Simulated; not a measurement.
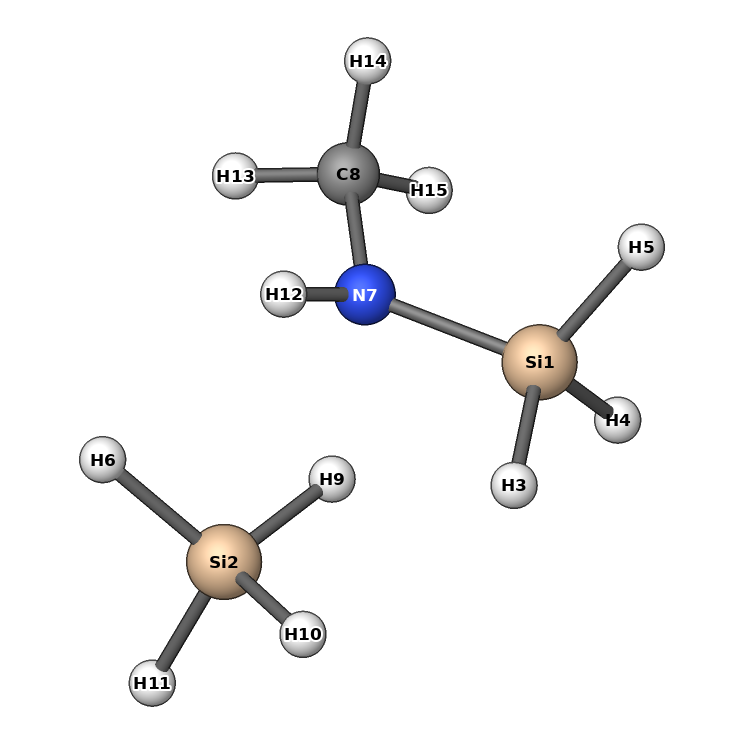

The questions are on Mulliken charges. The computed structure is the end point of a PBE0-D4/def2-TZVP optimisation. Method: RKS PBE0-D4/def2-TZVP.

Which atom carries the highest charge (most positive or least negative)?

Answer. Si1, H12 (0.22 e).

And the lowest?

Answer. N7 (−0.44 e).

Give the Mulliken charges atom by atom.

| atom | value (e) |
| --- | --- |
| Si1 | 0.22 |
| Si2 | 0.09 |
| H3 | −0.02 |
| H4 | −0.02 |
| H5 | −0.04 |
| H6 | −0.04 |
| N7 | −0.44 |
| C8 | −0.29 |
| H9 | −0.02 |
| H10 | −0.02 |
| H11 | −0.04 |
| H12 | 0.22 |
| H13 | 0.14 |
| H14 | 0.13 |
| H15 | 0.14 |

Mulliken values depend strongly on the basis set and can even reverse the polarity of a bond.

A run of the PBE0-D4/def2-TZVP calculation behind this (15 atoms in its input) took 95 s of wall time on 8 threads of Arm Neoverse V1. The host was shared, so the time is rough. The program was a development build.
